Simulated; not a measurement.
# ScCrO2: one candidate structure

Where does ScCrO2 go from the start given, CaFeO2 type (P4/mmm, No. 123)?

Program: an electronic-structure code. Level of theory: DFT PBE, scalar-relativistic, plane waves, PAW. These are calculated values, not measurements.

### 1 The structure to begin with

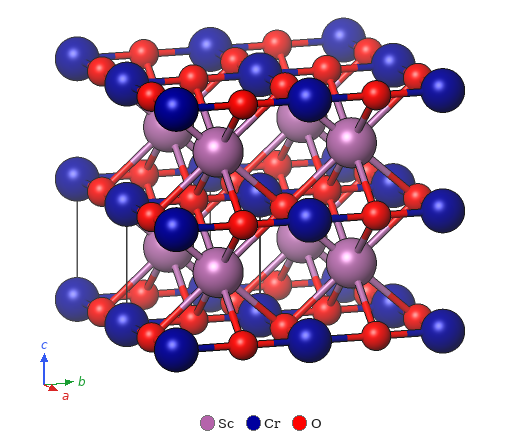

The starting structure, seen slightly off an axis (scandium pink, chromium blue, oxygen red). 2×2×2 cells are drawn. Atoms on the faces are drawn again on the opposite ones.

As a file:

```xyz
4
Lattice="3.6830 0.0000 0.0000 0.0000 3.6830 0.0000 0.0000 0.0000 3.1752" Properties=species:S:1:pos:R:3 pbc="T T T"
Sc    1.8415    1.8415    1.5876
Cr    0.0000    0.0000    0.0000
O     1.8415    0.0000    0.0000
O     0.0000    1.8415    0.0000
```

### 2 Probe: one point at the start

input.yaml reads:

```yaml
crystal:
  lattice:
    - [3.6829785731, 0.0, 0.0]
    - [0.0, 3.6829785731, 0.0]
    - [0.0, 0.0, 3.1751714991]
  atoms:
    - { symbol: Sc, position: [0.5, 0.5, 0.5] }
    - { symbol: Cr, position: [0.0, 0.0, 0.0], spin: 3.0 }
    - { symbol: O, position: [0.5, 0.0, 0.0] }
    - { symbol: O, position: [0.0, 0.5, 0.0] }
basis:
  ecutwfc: 420
kpoints:
  mp_grid: { grid: [6, 6, 6] }
hamiltonian:
  xc: pbe
scf:
  occupations: { method: gaussian, width: 0.1 }
  lower_state_search: "off"
output:
  forces: true
  stress: true
  eigenvalues: true
  populations: true
magnetization:
  spin_polarized: true
```

The run is started by

```console
> dft run input.yaml --threads 1 --pin off --max-ram 2560MiB --backend cpu --events-out ev --progress --plain --runs-dir out
```

What it wrote, shortened:

```text
Warning: RAYON_NUM_THREADS=1 ignored (pool sized by the plan → 1); use --threads N
[...]
Pseudopotentials: kind: paw
Pseudopotential: Sc, paw, valence charge 11, recommended cutoff 420 eV (normal), Sc.paw
Pseudopotential: Cr, paw, valence charge 14, recommended cutoff 420 eV (normal), Cr.paw
Pseudopotential: O, paw, valence charge 6, recommended cutoff 420 eV (normal), O.paw
Functional definition: PBE
[...]
Crystal: 4 atoms, lattice volume = 43.069 Å³
Basis set: ecut = 420 eV, 835 PW (Γ), exchange–correlation on 50×50×48 points (8 copies of the dense FFT grid, shifted against one another)
Bands: 24, of which v1, the nominal top of the filled ones, is band 19 counted from 1 (18 counted from 0)
Symmetry: 16 space group operations
Space group: P4/mmm (ITA 123), of the structure as read, at distance tolerance 3.5e-5 Å
Magnetic group: BNS 123.339 (UNI 999), of the structure as read, at distance tolerance 3.5e-5 Å
k-points: 40 of 216
[...]
Starting moments: Σ|m| = 3 μB on 1 of 4 sites
[...]
SCF iter   1: F=—  HF=-6651.761985 eV  |F-HF|=—  |Δ(HF+E_count)|=         —  Δρ=9.54e-2 (↑9.54e-2 ↓4.99e-2)  dr2=9.86e0  dr2_m=6.16e-1  M=1.856 μB ∫|m|=2.119 μB  β_m=0.30  ethr=3.10e-3  ⟨swp⟩=3.4  Hψ=6448  notcnv=0
[...]
spin=Collinear: Kerker preconditioning applied to the charge; magnetization (m = ρ↑ − ρ↓) channel mixes plain (no charge-response kernel on spin).
[...]
the search or the solves at the SCF's close seem to have found levels that the self-consistency loop had missed (the run counts 2). By its estimate they hold under 1e-12 electrons; where the run keeps them, the occupations were computed again with them
[...]
SCF converged after 14 iterations
Magnetization: 2.5014 μB (19.7507 up, 17.2493 down)
Absolute magnetization: 2.7066 μB (∫|ρ↑−ρ↓|, with the PAW one-centre terms)
Spin contamination: 0.0876 ħ² per cell (⟨S²⟩ above its minimum at these occupations)
Per-site moments (μB) at R_I (Å): [(0.02945317063060938, 1.002935987704253), (1.797999820186752, 0.7596143307018751), (0.04934512960342834, 0.7596143307018751), (0.049345129603428496, 0.7596143307018751)]
Free energy (F): -6651.439758 eV
[...]
E sigma→0 (E₀):  -6651.433895 eV
Entropy (-TS):   -0.011726 eV (-2.932 meV/atom)
Fermi energy:    14.995991 eV
[...]
--- Forces (eV/Å), atoms counted from 1 ---
  atom   1  Sc     0.00000000    -0.00000000    -0.00000000
  atom   2  Cr     0.00000000     0.00000000     0.00000000
  atom   3  O      0.00000000    -0.00000000    -0.00000000
  atom   4  O     -0.00000000     0.00000000     0.00000000
[...]
--- Stress (GPa, compression-positive) ---
       21.174618       0.000000       0.000000
        0.000000      21.174618       0.000000
        0.000000       0.000000     -11.820577
  P = ⅓ Tr σ = 10.1762 GPa (101.762 kbar)
--- Band table (eV; the first three rows and the last of 80) ---
[... band rows left out ...]
[...]
--- Löwdin populations: 4 sites ---
  site symbol       q [e]    m [muB]
     0     Sc     10.0961     0.0472
     1     Cr     13.3479     2.3092
     2      O      6.6970     0.0646
     3      O      6.6970     0.0646
  spilling = 0.004379 (of n_electrons = 37.000000)
```

Run time: 7 s. Hardware: 1 thread of Arm Neoverse V2, shared host; peak memory 0.37 GiB.

Site by site:

```csv
atom,moment in the atom's sphere (μB),Löwdin electrons
Sc1,0.03,10.10
Cr2,1.80,13.35
O3,0.05,6.70
O4,0.05,6.70
```

The Löwdin counts miss 0.16 of the 37 electrons, which the atomic orbitals do not span, so they are no charges.

Read-out: pressure 10.2 GPa, largest force 0.00 eV/Å, gap on this mesh none (metal). Stress or forces are large, so a loose relaxation on a coarse mesh comes first.

### 3 A loose first relaxation

Edit input.yaml of step 2 so:

```diff
@@ -7,3 +7,3 @@
     - { symbol: Sc, position: [0.5, 0.5, 0.5] }
-    - { symbol: Cr, position: [0.0, 0.0, 0.0], spin: 3.0 }
+    - { symbol: Cr, position: [0.0, 0.0, 0.0], spin: 1.98 }
     - { symbol: O, position: [0.5, 0.0, 0.0] }
@@ -26 +26,6 @@
   spin_polarized: true
+relax:
+  adjacent_minimum: "off"
+  f_tol: 0.04
+  max_steps: 70
+  cell: { stress_tol: 0.4 }
```

The run is started by

```console
> dft run input.yaml --threads 1 --pin off --max-ram 2560MiB --backend cpu --events-out ev --progress --plain --runs-dir out
```

What it wrote:

```text
Warning: RAYON_NUM_THREADS=1 ignored (pool sized by the plan → 1); use --threads N
Engine: dft, aarch64-unknown-linux-gnu
[... 5 set-up lines as earlier in the session ...]
  parameter kappa = 0.804
  parameter beta = 0.06672455060314922
  exchange = pbe_x(kappa = kappa, mu = beta*pi^2/3)
  correlation = pbe_c(beta = beta)
Crystal: 4 atoms, lattice volume = 43.069 Å³
Basis set: ecut = 420 eV, 835 PW (Γ), exchange–correlation on 50×50×48 points (8 copies of the dense FFT grid, shifted against one another)
Bands: 24, of which v1, the nominal top of the filled ones, is band 19 counted from 1 (18 counted from 0)
[... 2 set-up lines as earlier in the session ...]
Magnetic group: BNS 123.339 (UNI 999), of the structure as read, at distance tolerance 3.5e-5 Å
k-points: 40 of 216
Non-local potential: Sc, projectors of the file, l = 0: 3, l = 1: 2, l = 2: 3, l = 3: 1
Non-local potential: Cr, projectors of the file, l = 0: 3, l = 1: 2, l = 2: 3, l = 3: 1
Non-local potential: O, projectors of the file, l = 0: 2, l = 1: 2, l = 2: 1
PAW form: soft (Blöchl's): semilocal exchange-correlation on the pseudo side does not see the compensation charge
PAW one-centre angular grid: Sc, 590 points (default); XC on 64 Gauss nodes
PAW one-centre angular grid: Cr, 590 points (default); XC on 64 Gauss nodes
PAW one-centre angular grid: O, 110 points (default); XC on 64 Gauss nodes
Initial density: superposition of atomic densities (chi_scale 0.1, normalization cell, long waves kept (reshape's long-wave potential 0.00 eV rms))
Starting moments: Σ|m| = 1.98 μB on 1 of 4 sites
Initial wavefunctions: pseudopotential atomic-orbital guess
Functional: x = pbe(κ = 0.804, μ = 0.2195149727645171), c = pbe(β = 0.06672455060314922)
SCF iter   1: F=—  HF=-6651.866308 eV  |F-HF|=—  |Δ(HF+E_count)|=         —  Δρ=1.07e-1 (↑1.07e-1 ↓5.52e-2)  dr2=1.26e1  dr2_m=7.45e-1  M=1.250 μB ∫|m|=1.434 μB  β_m=0.30  ethr=3.10e-3  ⟨swp⟩=3.3  Hψ=6420  notcnv=0
preconditioner: auto → Kerker (q_TF=auto, 2.660 Å⁻¹)  [metal: Δε(μ)=0.009 eV  Ē_g=8.981 eV  σ=0.100 eV  W_gap=0.05  n_scr=18 (ndim 8)  ℏωp=25.9 eV  f_vac=0.000  D(μ)=4.04/eV (n_scr^D=48)]
spin=Collinear: Kerker preconditioning applied to the charge; magnetization (m = ρ↑ − ρ↓) channel mixes plain (no charge-response kernel on spin).
SCF iter   2: F=—  HF=-6651.609905 eV  |F-HF|=—  |Δ(HF+E_count)|=   2.56e-1  Δρ=5.30e-2 (↑5.30e-2 ↓4.14e-2)  dr2=3.80e0  dr2_m=6.85e-2  M=1.973 μB ∫|m|=2.076 μB  β_m=1.00  ethr=3.10e-3  ⟨swp⟩=2.4  Hψ=4305  notcnv=0  defer=58
SCF iter   3: F=—  HF=-6651.295034 eV  |F-HF|=—  |Δ(HF+E_count)|=   3.15e-1  Δρ=1.88e-2 (↑1.88e-2 ↓1.40e-2)  dr2=2.66e-1  dr2_m=1.89e-2  M=2.077 μB ∫|m|=2.211 μB  β_m=1.00  ethr=3.10e-3  ⟨swp⟩=2.4  Hψ=3453  notcnv=0  defer=62
SCF iter   4: F=—  HF=-6651.350349 eV  |F-HF|=—  |Δ(HF+E_count)|=   5.53e-2  Δρ=1.06e-2 (↑9.86e-3 ↓1.06e-2)  dr2=1.13e-1  dr2_m=3.29e-3  M=2.136 μB ∫|m|=2.282 μB  β_m=1.00  ethr=7.18e-4  ⟨swp⟩=2.3  Hψ=2790  notcnv=0  defer=55
SCF iter   5: F=—  HF=-6651.399392 eV  |F-HF|=—  |Δ(HF+E_count)|=   4.90e-2  Δρ=1.32e-2 (↑1.32e-2 ↓4.31e-3)  dr2=1.14e-1  dr2_m=2.13e-2  M=2.291 μB ∫|m|=2.431 μB  β_m=1.00  ethr=3.04e-4  ⟨swp⟩=2.3  Hψ=3015  notcnv=0  defer=54
SCF iter   6: F=—  HF=-6651.399683 eV  |F-HF|=—  |Δ(HF+E_count)|=   2.91e-4  Δρ=3.46e-3 (↑3.46e-3 ↓2.44e-3)  dr2=6.71e-3  dr2_m=1.71e-3  M=2.335 μB ∫|m|=2.480 μB  β_m=1.00  ethr=3.04e-4  ⟨swp⟩=2.1  Hψ=2410  notcnv=0  defer=51
SCF iter   7: F=—  HF=-6651.417303 eV  |F-HF|=—  |Δ(HF+E_count)|=   1.76e-2  Δρ=2.94e-3 (↑2.77e-3 ↓2.94e-3)  dr2=1.70e-2  dr2_m=3.35e-4  M=2.362 μB ∫|m|=2.510 μB  β_m=0.30  ethr=1.81e-5  ⟨swp⟩=2.2  Hψ=3070  notcnv=0  defer=51
Mixer restart at iter 7: flushing history
spin-set hold released at iteration 7 (site moments contracting): the magnetisation degrees of freedom join the quasi-Newton model from the next iteration; the mixer history was flushed
SCF iter   8: F=—  HF=-6651.426596 eV  |F-HF|=—  |Δ(HF+E_count)|=   9.29e-3  Δρ=4.21e-3 (↑4.21e-3 ↓1.41e-3)  dr2=4.81e-3  dr2_m=2.93e-3  M=2.397 μB ∫|m|=2.549 μB  β_m=0.44  ethr=1.81e-5  ⟨swp⟩=2.1  Hψ=2674  notcnv=0  defer=52
SCF iter   9: F=—  HF=-6651.434012 eV  |F-HF|=—  |Δ(HF+E_count)|=   7.42e-3  Δρ=2.83e-3 (↑1.44e-3 ↓2.83e-3)  dr2=2.26e-3  dr2_m=1.58e-3  M=2.411 μB ∫|m|=2.566 μB  β_m=0.34  ethr=1.30e-5  ⟨swp⟩=2.0  Hψ=2960  notcnv=0  defer=52
SCF iter  10: F=—  HF=-6651.438515 eV  |F-HF|=—  |Δ(HF+E_count)|=   4.50e-3  Δρ=2.36e-3 (↑2.36e-3 ↓1.66e-3)  dr2=2.96e-4  dr2_m=1.55e-3  M=2.446 μB ∫|m|=2.607 μB  β_m=0.67  ethr=6.10e-6  ⟨swp⟩=2.1  Hψ=2511  notcnv=0  defer=52
SCF iter  11: F=—  HF=-6651.440536 eV  |F-HF|=—  |Δ(HF+E_count)|=   2.02e-3  Δρ=7.77e-4 (↑7.77e-4 ↓7.51e-4)  dr2=2.60e-4  dr2_m=1.65e-4  M=2.494 μB ∫|m|=2.663 μB  β_m=0.70  ethr=8.00e-7  ⟨swp⟩=2.1  Hψ=3426  notcnv=0  defer=52
SCF iter  12: F=—  HF=-6651.440572 eV  |F-HF|=—  |Δ(HF+E_count)|=   3.59e-5  Δρ=1.87e-4 (↑1.87e-4 ↓1.24e-4)  dr2=1.33e-5  dr2_m=7.40e-6  M=2.501 μB ∫|m|=2.672 μB  β_m=0.84  ethr=7.02e-7  ⟨swp⟩=2.0  Hψ=2725  notcnv=0  defer=52
SCF iter  13: F=—  HF=-6651.439757 eV  |F-HF|=—  |Δ(HF+E_count)|=   8.14e-4  Δρ=6.28e-5 (↑6.28e-5 ↓5.12e-5)  dr2=2.86e-6  dr2_m=5.50e-7  M=2.503 μB ∫|m|=2.675 μB  β_m=0.92  ethr=3.60e-8  ⟨swp⟩=2.1  Hψ=3456  notcnv=0  defer=56
SCF iter  14: F=—  HF=-6651.439758 eV  |F-HF|=—  |Δ(HF+E_count)|=   3.44e-7  Δρ=1.82e-5 (↑1.82e-5 ↓1.23e-5)  dr2=2.63e-7  dr2_m=4.64e-8  M=2.502 μB ∫|m|=2.674 μB  β_m=0.96  ethr=7.72e-9  ⟨swp⟩=2.0  Hψ=2526  notcnv=0  defer=56
iter 15 did not close the SCF: its close was put off until two iterations running show no level that it waits for move by more than its bar (scf_convergence_deferred on its scf_iter line)
SCF iter  15: F=-6651.439758 eV  HF=-6651.439758 eV  |F-HF|=4.87e-9  |Δ(HF+E_count)|=   4.75e-8  Δρ=6.93e-6 (↑6.93e-6 ↓4.18e-6)  dr2=9.51e-9  dr2_m=9.86e-9  M=2.502 μB ∫|m|=2.674 μB  β_m=0.98  ethr=2.70e-10  ⟨swp⟩=5.6  Hψ=6148  notcnv=0
iter 16 did not close the SCF: its close was put off until two iterations running show no level that it waits for move by more than its bar (scf_convergence_deferred on its scf_iter line)
SCF iter  16: F=-6651.439758 eV  HF=-6651.439758 eV  |F-HF|=2.80e-8  |Δ(HF+E_count)|=   2.04e-8  Δρ=6.51e-6 (↑6.51e-6 ↓1.13e-6)  dr2=3.09e-8  dr2_m=3.30e-9  M=2.501 μB ∫|m|=2.674 μB  β_m=0.98  ethr=2.57e-11  ⟨swp⟩=1.2  Hψ=5638  notcnv=0
SCF iter  17: F=-6651.439758 eV  HF=-6651.439758 eV  |F-HF|=2.22e-9  |Δ(HF+E_count)|=  8.40e-10  Δρ=1.62e-6 (↑1.62e-6 ↓1.24e-6)  dr2=2.62e-9  dr2_m=2.10e-10  M=2.501 μB ∫|m|=2.674 μB  ethr=2.57e-11  ⟨swp⟩=1.1  Hψ=5178  notcnv=0
the search or the solves at the SCF's close seem to have found levels that the self-consistency loop had missed (the run counts 1). By its estimate they hold under 1e-12 electrons; where the run keeps them, the occupations were computed again with them
SCF 1 converged in 17 iterations: F = -6651.439758 eV  dr2 = 2.62e-9
relax step   1: F+E_penalty+E_count = -6651.43975774 eV  Δ(F+E_penalty+E_count) = +0.000e0 eV  max|allowed force component| = 1.235e-28 eV/Å  Δτ_max = 0.0000 Å  P = +10.176 GPa  Ω = 43.069 Å³  (17 SCF iters, dr2 threshold 1.00e-7 eV, accepted)
[... 23 lines left out ...]
relax step   2: F+E_penalty+E_count = -6651.72419859 eV  Δ(F+E_penalty+E_count) = -2.844e-1 eV  max|allowed force component| = 4.339e-30 eV/Å  Δτ_max = 0.0000 Å  P = +6.257 GPa  Ω = 42.584 Å³  energy of the carried Pulay correction = +1.643e-3 eV  (11 SCF iters, dr2 threshold 4.00e-7 eV, accepted)
[... 20 lines left out ...]
relax step   3: F+E_penalty+E_count = -6651.78495234 eV  Δ(F+E_penalty+E_count) = -6.075e-2 eV  max|allowed force component| = 6.015e-30 eV/Å  Δτ_max = 0.0000 Å  P = +0.826 GPa  Ω = 42.717 Å³  energy of the carried Pulay correction = +1.007e-3 eV  (11 SCF iters, dr2 threshold 4.00e-7 eV, accepted)
[... 15 lines left out ...]
relax step   4: F+E_penalty+E_count = -6651.78625295 eV  Δ(F+E_penalty+E_count) = -1.301e-3 eV  max|allowed force component| = 1.099e-29 eV/Å  Δτ_max = 0.0000 Å  P = +0.063 GPa  Ω = 43.101 Å³  energy of the carried Pulay correction = -4.120e-4 eV  (8 SCF iters, dr2 threshold 4.00e-7 eV, accepted)
[... 13 lines left out ...]
relax step   5: F+E_penalty+E_count = -6651.79486072 eV  Δ(F+E_penalty+E_count) = -8.608e-3 eV  max|allowed force component| = 7.790e-30 eV/Å  Δτ_max = 0.0000 Å  P = +0.360 GPa  Ω = 43.101 Å³  stress off target by 6.99e-1 GPa  SCF on the basis re-selected at this cell (its energy is not comparable with the rows above)  (7 SCF iters)
[... 14 lines left out ...]
relax step   6: F+E_penalty+E_count = -6651.79508841 eV  Δ(F+E_penalty+E_count) = -2.277e-4 eV  max|allowed force component| = 8.283e-30 eV/Å  Δτ_max = 0.0000 Å  P = +0.075 GPa  Ω = 43.117 Å³  energy of the carried Pulay correction = -5.834e-5 eV  (6 SCF iters, dr2 threshold 4.00e-7 eV, accepted)
[... 10 lines left out ...]
relax step   7: F+E_penalty+E_count = -6651.79519673 eV  Δ(F+E_penalty+E_count) = -1.083e-4 eV  max|allowed force component| = 4.906e-30 eV/Å  Δτ_max = 0.0000 Å  P = +0.076 GPa  Ω = 43.117 Å³  stress off target by 1.14e-1 GPa  SCF on the basis re-selected at this cell (its energy is not comparable with the rows above)  (6 SCF iters)
basis re-selected at this cell: Δ(F+E_penalty+E_count) = -1.083e-4 eV, ΔP = +0.001 GPa vs the last step (what re-selecting the basis moved, of the pressure what is left beyond the Pulay correction that the steps carried, after the strain that the cell walked since its last selection, with what the two solves' SCF thresholds leave and, on support functions, any second-order correction that the steps lacked; it is no measure of the basis error at this ecutwfc). This SCF's stress stands 1.14e-1 GPa from its target on what of the cell is left free (relax.cell.stress_tol is 4.00e-1 GPa) and its largest allowed force component is 4.91e-30 eV/Å (relax.f_tol is 4.00e-2 eV/Å): within both
SCF converged after 6 iterations
Magnetization: 2.5778 μB (19.7889 up, 17.2111 down)
Absolute magnetization: 2.8100 μB (∫|ρ↑−ρ↓|, with the PAW one-centre terms)
Spin contamination: 0.1040 ħ² per cell (⟨S²⟩ above its minimum at these occupations)
Per-site moments (μB) at R_I (Å): [(-0.05070468800014672, 0.9959323684627956), (1.982386273230573, 0.7887267365583478), (0.05210275770514513, 0.7887267365583478), (0.052102757705145095, 0.7887267365583478)]
Free energy (F): -6651.795197 eV
Harris-Foulkes:  -6651.795197 eV  (|F-HF|=2.73e-11)
Internal energy: -6651.786421 eV  (E = F + TS)
E sigma→0 (E₀):  -6651.790809 eV
Entropy (-TS):   -0.008775 eV (-2.194 meV/atom)
Fermi energy:    14.669285 eV
--- Per-component energies (eV) ---
  E_band       = -296.425267
  E_kinetic    = 957.969050
  E_local      = -2701.648815  (includes V_loc(G=0)·N_el)
  E_nonlocal   = 260.388463
  E_hartree    = 1056.864409
  E_xc         = -392.736633
  E_vxc        = -497.310997  (∫ρ·V_xc dr)
  E_paw        = -2468.880294  (= ΣΔE_a)
  E_vpaw       = -429.557324  (= ΣTr[D̂ρ^β])
  E_aug_tail   = 0.005497  (compensation charges beyond the density's cutoff)
  E_ewald      = -3363.748098
  E_smearing   = -0.008775  (= −TS)
  E_closure    = 0.000000  (closes the sum)
  Σ components = -6651.795197   (vs F -6651.795197, Δ=0.00e0)
--- Forces (eV/Å), atoms counted from 1 ---
  atom   1  Sc    -0.00000000    -0.00000000     0.00000000
  atom   2  Cr    -0.00000000     0.00000000     0.00000000
  atom   3  O      0.00000000    -0.00000000     0.00000000
  atom   4  O     -0.00000000     0.00000000     0.00000000
  max |Σ_I F_I| component: 5.62e-30 eV/Å
--- Stress (GPa, compression-positive) ---
        0.113884      -0.000000       0.000000
       -0.000000       0.113884       0.000000
        0.000000       0.000000       0.001037
  P = ⅓ Tr σ = 0.0763 GPa (0.763 kbar)
--- Band table (eV; the first three rows and the last of 80) ---
  k-point 0 ↑: bands = ["-58.2184", "-35.8607", "-29.7781", "-29.7781", "-29.2571", "-14.4228", "-14.4228", "-14.3389", "-6.5087", "-5.4745", "7.9314", "7.9314", "9.9869", "10.3505", "10.3505", "10.7048", "11.2038", "12.0802", "13.5190", "13.5190", "13.8106", "15.1547", "16.4078", "16.8035"]
  k-point 1 ↑: bands = ["-58.2160", "-35.8434", "-29.7754", "-29.7754", "-29.2841", "-14.5055", "-14.4029", "-14.4029", "-6.3389", "-5.3899", "7.8229", "7.8229", "8.7093", "9.9400", "10.2854", "10.2854", "12.2128", "12.5033", "13.2457", "13.2457", "14.5542", "15.2428", "16.7185", "16.9695"]
  k-point 2 ↑: bands = ["-58.2112", "-35.8084", "-29.7699", "-29.7699", "-29.3378", "-14.8235", "-14.3630", "-14.3630", "-5.9964", "-5.2128", "7.2909", "7.5734", "7.5734", "8.7395", "10.2538", "10.2538", "12.5046", "12.7025", "12.7025", "14.2933", "15.3169", "16.3355", "16.5198", "17.8296"]
  k-point 39 ↓: bands = ["-55.6938", "-35.8408", "-27.3708", "-27.3708", "-26.8339", "-14.8671", "-14.4947", "-14.4947", "-5.0754", "-5.0754", "6.8703", "7.2064", "7.7996", "7.9963", "7.9963", "11.0273", "13.6641", "15.9379", "15.9379", "16.6844", "16.6844", "16.7330", "17.2396", "17.4380"]
--- Relaxed structure (5 steps of the walk, 5 accepted, 2 SCFs on fresh bases) ---
  F+E_penalty+E_count = -6651.79519673 eV   max|allowed force component| = 4.906e-30 eV/Å   (the final SCF, on the basis selected at the relaxed cell)
  cell:  # Å, volume = 43.1171 Å³
    - [3.82412963179805, -5.311866213954757e-34, -7.398670798008411e-34]
    - [-5.311866213954757e-34, 3.82412963179805, -6.070704244519722e-34]
    - [-6.487581085797295e-34, -5.233678859130591e-34, 2.948386788724463]
  atoms:
    - { symbol: Sc, position: [0.5, 0.5, 0.49999999999999994] }
    - { symbol: Cr, position: [4.81975834804523e-35, -1.6147003350717298e-34, -3.479017929029398e-35] }
    - { symbol: O, position: [0.5, 4.8424413239265385e-34, 1.5782649557749657e-34] }
    - { symbol: O, position: [2.0013322673854433e-35, 0.5, 1.4583122944214122e-35] }
--- Löwdin populations: 4 sites ---
  site symbol       q [e]    m [muB]
     0     Sc     10.0901    -0.0741
     1     Cr     13.3178     2.5086
     2      O      6.7173     0.0642
     3      O      6.7173     0.0642
  spilling = 0.004255 (of n_electrons = 37.000000)
```

Run time: 38 s. Hardware: 1 thread of Arm Neoverse V2, shared host; peak memory 0.38 GiB.

The steps of the relaxation:

```
step  E - E(step 1) (eV/cell)  largest force component (eV/Å)  pressure (GPa)  volume (Å³)
   1                   0.0000                          0.0000           10.18        43.07
   2                  -0.2844                          0.0000            6.26        42.58
   3                  -0.3452                          0.0000            0.83        42.72
   4                  -0.3465                          0.0000            0.06        43.10
   5                  -0.3551                          0.0000            0.36        43.10
   6                  -0.3553                          0.0000            0.08        43.12
   7                  -0.3554                          0.0000            0.08        43.12
```

Step 1 is the start. Steps 5, 7 each repeat the geometry before them on a plane-wave basis chosen anew, so the energy can jump there without any move.

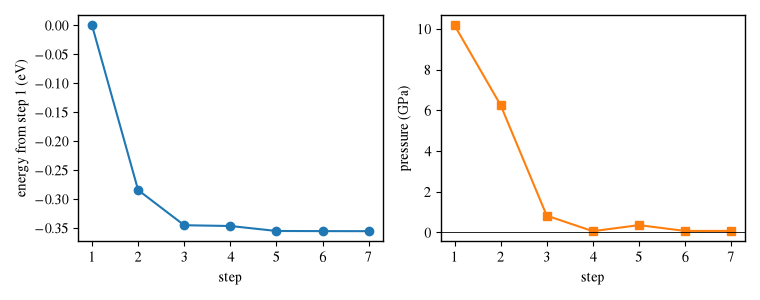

Energy and pressure along the relaxation.

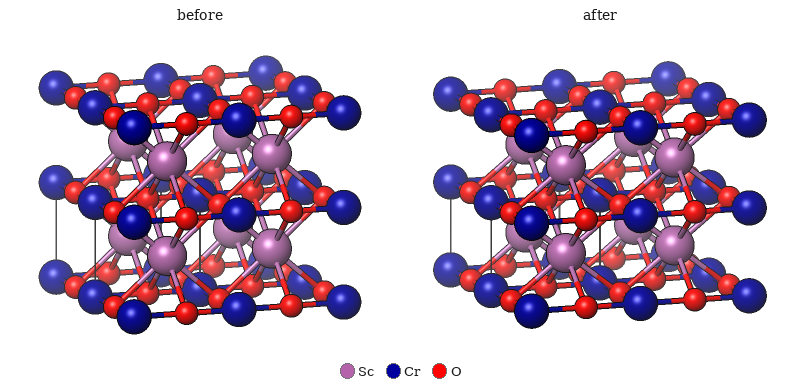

Before and after, at one scale.

|  | before | after | change |
| --- | --- | --- | --- |
| a (Å) | 3.683 | 3.824 | +3.8 % |
| b (Å) | 3.683 | 3.824 | +3.8 % |
| c (Å) | 3.175 | 2.948 | -7.1 % |
| volume (Å³/atom) | 10.77 | 10.78 | +0.1 % |
| shortest distance (Å) | 1.841 | 1.912 | +3.8 % |
| space group (0.01 Å) | P4/mmm | P4/mmm | same |

Forces and stress were held to the start's 16 operations: a distortion of lower symmetry was not tested.

Site by site:

```
atom  moment in the atom's sphere (μB)  Löwdin electrons
 Sc1                             -0.05             10.09
 Cr2                              1.98             13.32
  O3                              0.05              6.72
  O4                              0.05              6.72
```

The Löwdin counts miss 0.16 of the 37 electrons, which the atomic orbitals do not span, so they are no charges.

[end of part 1 of 2]
